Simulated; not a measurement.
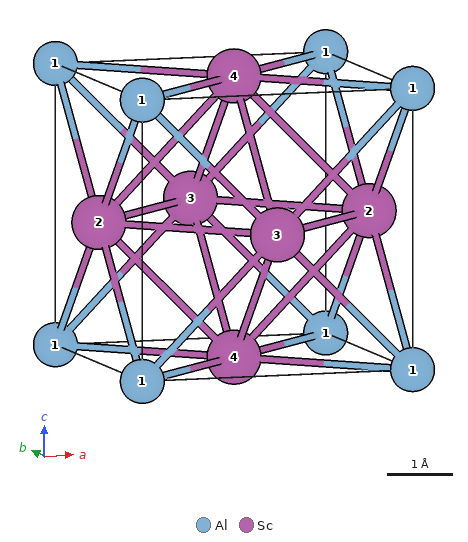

*The structure (ball-and-stick view of the cell of the calculation, seen slightly off an axis; atoms are numbered from 1 in the order of the input).*

Near neighbours in the crystal (not all of them lie inside the picture): Al has 12 Sc at 3.13 Å; Sc has 4 Al at 3.13 Å and 8 Sc at 3.13 Å.

Run report: Sc3Al, single-point calculation

- system: Sc3Al (Pm-3m, 4 atoms in the cell)
- method: DFT, r2SCAN, plane waves, PAW, no spin polarisation

Figures and captions count atoms from 1; the log counts them from 0 in places.

## Input file
```yaml
crystal:
  lattice:
    - [4.4268254174, 0.0, 0.0]
    - [0.0, 4.4268254174, 0.0]
    - [0.0, 0.0, 4.4268254174]
  atoms:
    - { symbol: Al, position: [0.0, 0.0, 0.0] }
    - { symbol: Sc, position: [0.0, 0.5, 0.5] }
    - { symbol: Sc, position: [0.5, 0.0, 0.5] }
    - { symbol: Sc, position: [0.5, 0.5, 0.0] }
kpoints:
  mp_grid: { grid: [8, 8, 8] }
scf:
  occupations: { method: fermi_dirac, width: 0.05 }
hamiltonian:
  xc: r2scan
  pseudopotentials: { kind: paw }
output:
  forces: true
  stress: true
  eigenvalues: true
  efg: { contact_densities: true }
  populations: true
  write_density: true
  write_potential: true
  elf: true
  volumetric_format: npy
basis:
  xc_grid: 4
```

Run on 1 thread of Arm Neoverse V1, 24 GiB of memory available, shared host.

Launched with:
```bash
dft run input.yaml --threads 1 --pin off --max-ram 3072MiB --backend cpu --events-out ev --progress --plain --runs-dir out
```

## What the program printed
```
Engine: dft, aarch64-unknown-linux-gnu
Pseudopotentials: kind: paw
Pseudopotential: Al, paw, valence charge 3, recommended cutoff 500 eV (meta_gga), Al.paw
Pseudopotential: Sc, paw, valence charge 11, recommended cutoff 500 eV (meta_gga), Sc.paw
Functional definition: r2SCAN
  parameter k0 = 0.174
  parameter k1 = 0.065
  parameter a1 = 4.9479
  exchange = r2scan_x(k0 = k0, k1 = k1, a1 = a1)
  correlation = r2scan_c
Crystal: 4 atoms, lattice volume = 86.752 Å³
Basis set: ecut = 500 eV, 2205 PW (Γ), exchange–correlation on 144×144×144 points (64 copies of the dense FFT grid, shifted against one another)
Bands: 22, of which v1, the nominal top of the filled ones, is band 18 counted from 1 (17 counted from 0)
Symmetry: 48 space group operations
Space group: Pm-3m (ITA 221), of the structure as read, at distance tolerance 4.4e-5 Å
k-points: 35 of 512
Non-local potential: Al, projectors of the file, l = 0: 2, l = 1: 2, l = 2: 1
Non-local potential: Sc, projectors of the file, l = 0: 3, l = 1: 2, l = 2: 3, l = 3: 1
PAW form: soft (Blöchl's): semilocal exchange-correlation on the pseudo side does not see the compensation charge
PAW frozen core: Al, regenerated for the run's functional (the file was generated under x = pbe(κ = 0.804, μ = 0.2195149727645171), c = pbe(β = 0.06672455060314922))
PAW frozen core: Sc, regenerated for the run's functional (the file was generated under x = pbe(κ = 0.804, μ = 0.2195149727645171), c = pbe(β = 0.06672455060314922))
PAW one-centre angular grid: Al, 302 points (default); XC on 160 Gauss nodes
PAW one-centre angular grid: Sc, 590 points (default); XC on 160 Gauss nodes
Initial density: superposition of atomic densities (neutral atoms: chi_scale 0, normalization atom), corrected by the library's trained network
Initial wavefunctions: pseudopotential atomic-orbital guess
Functional: x = r2scan, c = r2scan; τ floored in thin density (d = 2e-4 eV/Å³)
SCF iter   1: F=—  HF=-6963.159498 eV  |F-HF|=—  |Δ(HF+E_count)|=         —  Δρ=1.04e-2  dr2=1.32e-1  dr2_τ=1.43e-2  ethr=1.77e-3  ⟨swp⟩=4.9  Hψ=7359  notcnv=0
automatic band count: the SCF goes on with 26 bands, as 22 were too few: the levels above may hold too much charge
preconditioner: auto → Kerker (q_TF=auto, 2.356 Å⁻¹)  [metal: Δε(μ)=0.028 eV  Ē_g=4.012 eV  σ=0.050 eV  W_gap=0.14  n_scr=18 (ndim 8)  ℏωp=13.8 eV  f_vac=0.000  D(μ)=5.72/eV (n_scr^D=56)]
SCF iter   2: F=—  HF=-6963.225905 eV  |F-HF|=—  |Δ(HF+E_count)|=   6.64e-2  Δρ=4.17e-3  dr2=2.84e-2  dr2_τ=7.19e-4  ethr=3.66e-4  ⟨swp⟩=3.1  Hψ=2007  notcnv=0  defer=15
SCF iter   3: F=—  HF=-6963.220620 eV  |F-HF|=—  |Δ(HF+E_count)|=   5.28e-3  Δρ=1.20e-3  dr2=2.25e-3  dr2_τ=1.13e-4  ethr=7.89e-5  ⟨swp⟩=2.0  Hψ=1330  notcnv=0  defer=15
SCF iter   4: F=—  HF=-6963.220607 eV  |F-HF|=—  |Δ(HF+E_count)|=   1.30e-5  Δρ=2.39e-4  dr2=8.21e-5  dr2_τ=1.54e-6  ethr=6.24e-6  ⟨swp⟩=2.0  Hψ=1090  notcnv=0  defer=15
SCF iter   5: F=—  HF=-6963.220621 eV  |F-HF|=—  |Δ(HF+E_count)|=   1.39e-5  Δρ=3.20e-5  dr2=8.91e-7  dr2_τ=1.02e-7  ethr=2.28e-7  ⟨swp⟩=2.1  Hψ=1113  notcnv=0  defer=15
SCF iter   6: F=-6963.220621 eV  HF=-6963.220621 eV  |F-HF|=2.45e-8  |Δ(HF+E_count)|=   3.05e-7  Δρ=7.49e-6  dr2=8.87e-8  dr2_τ=1.16e-9  ethr=2.78e-10  ⟨swp⟩=9.7  Hψ=5556  notcnv=0
SCF 1 converged in 6 iterations: F = -6963.220621 eV  dr2 = 8.87e-8
  greatest PAW one-centre occupation: 0.998 electrons in one spin orbital (limit 2), on the Sc atom at site 3 (counted from 0), in its partial waves of l = 0
```

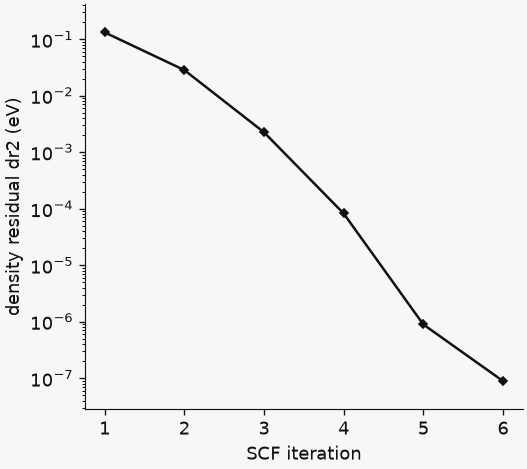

*Convergence of the self-consistent field: density residual dr2 against the SCF iteration.*

The residual falls at every step.

```
SCF converged after 6 iterations
Free energy (F): -6963.220621 eV
Harris-Foulkes:  -6963.220621 eV  (|F-HF|=2.45e-8)
Internal energy: -6963.170440 eV  (E = F + TS)
E sigma→0 (E₀):  -6963.195531 eV
Entropy (-TS):   -0.050181 eV (-12.545 meV/atom)
Fermi energy:    9.574368 eV
--- Per-component energies (eV) ---
  E_band       = -518.973061
  E_kinetic    = 805.773197
  E_local      = -2673.561284  (includes V_loc(G=0)·N_el)
  E_nonlocal   = 256.656964
  E_hartree    = 943.895985
  E_xc         = -337.295595
  E_vxc        = -455.759243  (∫ρ·V_xc dr)
  E_paw        = -3365.818320  (= ΣΔE_a)
  E_vpaw       = -368.885917  (= ΣTr[D̂ρ^β])
  E_aug_tail   = 0.000014  (compensation charges beyond the density's cutoff)
  E_vtau       = 29.017650  (kinetic-family band-sum trace: ∫τ·v_τ [+ j·A + Jᵃ·Aᵃ] dr)
  E_ewald      = -2592.045818
  E_core_change = -0.775584  (= ΣΔE_core)
  E_smearing   = -0.050181  (= −TS)
  E_closure    = -0.000000  (closes the sum)
  Σ components = -6963.220621   (vs F -6963.220621, Δ=0.00e0)
--- Forces (eV/Å), atoms counted from 1 ---
  atom   1  Al     0.00000000     0.00000000     0.00000000
  atom   2  Sc     0.00000000     0.00000000     0.00000000
  atom   3  Sc     0.00000000    -0.00000000    -0.00000000
  atom   4  Sc    -0.00000000    -0.00000000    -0.00000000
  max |Σ_I F_I| component: 5.34e-29 eV/Å
--- Stress (GPa, compression-positive) ---
        0.024476       0.000000      -0.000000
       -0.000000       0.024476       0.000000
        0.000000       0.000000       0.024476
  P = ⅓ Tr σ = 0.0245 GPa (0.245 kbar)
--- PAW observables at the nuclei: V_zz in 10²¹ V/m², potentials from the cell's mean, atoms counted from 1 ---
  atom   1  Al V_zz =    -0.000000   η = 0.0000   by run symmetry: forbidden
            electrostatic potential = -1230.431699 V   contact ρ = 10066.964512 e/Å³
  atom   2  Sc V_zz =    +1.064937   η = 0.0000   by run symmetry: allowed
            electrostatic potential = -2368.080224 V   contact ρ = 48505.080824 e/Å³
  atom   3  Sc V_zz =    +1.064937   η = 0.0000   by run symmetry: allowed
            electrostatic potential = -2368.080224 V   contact ρ = 48505.080824 e/Å³
  atom   4  Sc V_zz =    +1.064937   η = 0.0000   by run symmetry: allowed
            electrostatic potential = -2368.080224 V   contact ρ = 48505.080824 e/Å³
--- Band table (eV; the first three rows and the last of 35) ---
  k-point 0: bands = ["-42.0809", "-41.9794", "-41.9794", "-19.8981", "-19.8981", "-19.8981", "-19.6309", "-19.6309", "-19.6309", "-19.5003", "-19.5003", "-19.5003", "2.2230", "6.8361", "8.5193", "8.5193", "9.1641", "9.1641", "9.1641", "10.0438", "10.0438", "10.0438", "12.0592", "12.0592", "12.0592", "13.2583"]
  k-point 1: bands = ["-42.0775", "-41.9828", "-41.9794", "-19.8892", "-19.8892", "-19.8848", "-19.6339", "-19.6339", "-19.6322", "-19.5173", "-19.5063", "-19.5063", "2.3565", "6.8630", "8.1221", "8.6503", "9.0705", "9.0705", "9.2259", "10.0841", "10.0841", "10.2633", "11.9522", "12.2134", "12.2134", "13.0931"]
  k-point 2: bands = ["-42.0679", "-41.9923", "-41.9793", "-19.8656", "-19.8656", "-19.8462", "-19.6439", "-19.6439", "-19.6354", "-19.5651", "-19.5206", "-19.5206", "2.7411", "6.5677", "7.7326", "8.8728", "8.8728", "9.0124", "9.3963", "10.2044", "10.2044", "10.6604", "11.6752", "12.4051", "12.4051", "12.6255"]
  k-point 34: bands = ["-42.0124", "-42.0124", "-42.0124", "-20.0565", "-19.8521", "-19.8521", "-19.8521", "-19.5210", "-19.5210", "-19.5000", "-19.5000", "-19.5000", "4.6153", "8.0274", "8.0274", "8.0274", "8.1410", "8.1410", "8.1410", "9.7408", "11.1727", "11.1727", "11.1727", "11.8765", "11.8765", "11.8765"]
--- Löwdin populations: 4 sites ---
  site symbol       q [e]
     0     Al      4.0056
     1     Sc     10.5777
     2     Sc     10.5777
     3     Sc     10.5777
  spilling = 0.007256 (of n_electrons = 36.000000)
```

## File populations.tsv
```
# site	symbol	l	j	q
# orbitals = lowdin
# n_electrons = 36.000000
# spilling = 0.007256
0	Al	0_3S	-	1.125885
0	Al	1_3P	-	2.879706
1	Sc	0_3S	-	1.952531
1	Sc	0_4S	-	0.720753
1	Sc	1_3P	-	5.985089
1	Sc	2_3D	-	1.919363
2	Sc	0_3S	-	1.952531
2	Sc	0_4S	-	0.720753
2	Sc	1_3P	-	5.985089
2	Sc	2_3D	-	1.919363
3	Sc	0_3S	-	1.952531
3	Sc	0_4S	-	0.720753
3	Sc	1_3P	-	5.985089
3	Sc	2_3D	-	1.919363
```

## File rho_z.tsv
```
# z_ang	rho[e/angstrom^3]
# format = dft-planar-average/11
# lattice	4.426825417	0.000000000	0.000000000
# lattice	0.000000000	4.426825417	0.000000000
# lattice	0.000000000	0.000000000	4.426825417
# sites	4
# site	13	0.000000000	0.000000000	0.000000000
# site	21	0.000000000	2.213412709	2.213412709
# site	21	2.213412709	0.000000000	2.213412709
# site	21	2.213412709	2.213412709	0.000000000
0.000000	5.691691e-1
0.122967	5.519445e-1
0.245935	5.010711e-1
0.368902	4.230418e-1
0.491869	3.343770e-1
0.614837	2.557263e-1
0.737804	2.001586e-1
0.860772	1.682424e-1
0.983739	1.533213e-1
1.106706	1.497351e-1
1.229674	1.574675e-1
1.352641	1.842652e-1
1.475608	2.457263e-1
1.598576	3.570485e-1
1.721543	5.163557e-1
1.844511	6.950294e-1
1.967478	8.501873e-1
2.090445	9.497711e-1
2.213413	9.831094e-1
2.336380	9.497711e-1
2.459347	8.501873e-1
2.582315	6.950294e-1
2.705282	5.163557e-1
2.828250	3.570485e-1
2.951217	2.457263e-1
3.074184	1.842652e-1
3.197152	1.574675e-1
3.320119	1.497351e-1
3.443086	1.533213e-1
3.566054	1.682424e-1
3.689021	2.001586e-1
3.811989	2.557263e-1
3.934956	3.343770e-1
4.057923	4.230418e-1
4.180891	5.010711e-1
4.303858	5.519445e-1
```

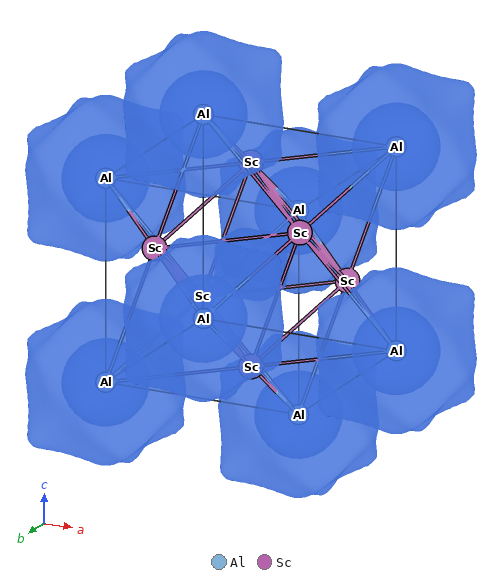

*Isosurface of the ELF at 0.6 (blue), seen at an oblique angle. Only the valence region is drawn (cores and ρ < 0.01 e/Å³ removed). Sticks mark near contacts. The outline is the cell set on symmetry axes.*

Along the contacts the grid gives the following. Sc–Al (3.13 Å): the ELF is about 0.50 at the midpoint, as expected for metallic bonding. Sc–Sc (3.13 Å): the ELF is about 0.15 at the midpoint (no localised pair between them). Core electrons are frozen (PAW), so the fields are smoothed inside the atomic spheres.

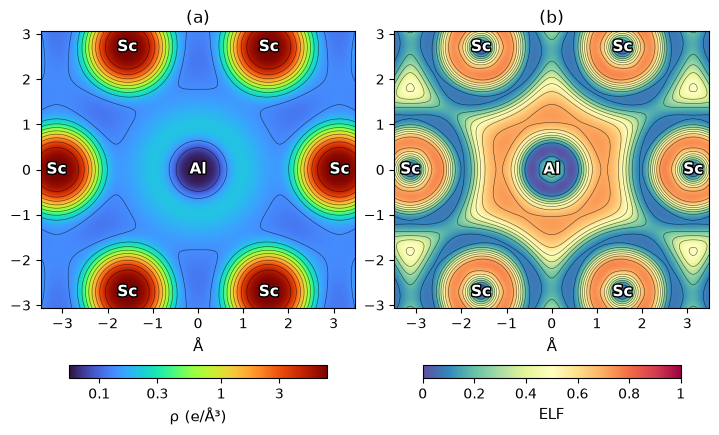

*(a) valence pseudo-density; (b) electron localisation function on the (111) plane of the conventional cell.*

The section cuts through Al and Sc sites. Sc–Al (3.13 Å): ρ is about 0.16 e/Å³ halfway; the ELF is about 0.50 at the midpoint, as expected for metallic bonding. Sc–Sc (3.13 Å): the density is about 0.12 e/Å³ at the midpoint; the ELF is about 0.15 at the midpoint (no localised pair between them). Away from the nuclei the density in this plane falls to 0.12 e/Å³ at its lowest. The strong features right at Sc lie inside the PAW spheres (semicore, d or f shells) and say nothing about bonding.

## Key numbers

```csv
quantity,value
outcome,converged
space group (tolerance 0.01 Å),Pm-3m (221)
electrons treated,36
free energy,−6963.2206 eV
Fermi energy,9.574 eV
pressure,0.02 GPa
largest force (length of the vector),under 0.001 eV/Å
wall time,19 s
peak memory,0.58 GiB
```

Settings chosen away from the usual ones: basis.xc_grid = 4.
